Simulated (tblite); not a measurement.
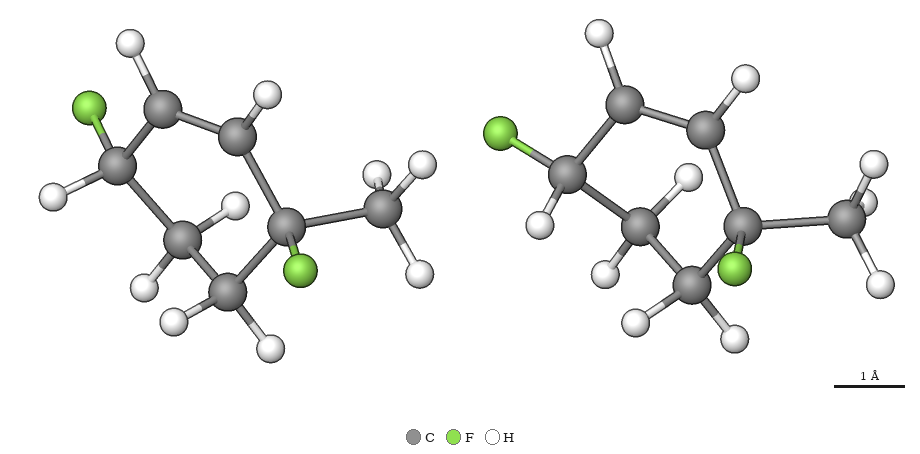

Two geometries of C₇H₁₀F₂, drawn at one scale. One is the start of a relaxation, the other its converged end. Style: ball-and-stick. Shown at a tilt.

These are results of GFN2-xTB geometry optimisation, gas phase (tblite), not measurements. 

Q: Which one is relaxed?

A: The left one is the relaxed one. After 99 geometry steps the energy has fallen by 47.3 kJ/mol. The atom that moves furthest after the best rigid fit is an F atom (0.92 Å). By element the largest moves are F 0.92 Å, H 0.79 Å, C 0.31 Å. Among the contacts that change: C–C 1.490 → 1.530 Å, C–H 1.130 → 1.093 Å, C–F 1.359 → 1.386 Å, C–H 1.106 → 1.087 Å. Bond angles that change, for instance: C–C–C 102.8° → 111.8°, F–C–H 114.0° → 105.1°, C–C–H 104.5° → 109.5°. Groups turn about C–C by about 30°, C–C by about 25°, C–C by about 25°.

The GFN2-xTB geometry optimisation behind this (19 atoms in its input) took 0.67 s on one thread of Arm Neoverse V1, with a peak memory of 0.18 GiB. The host was shared, so the time is rough.
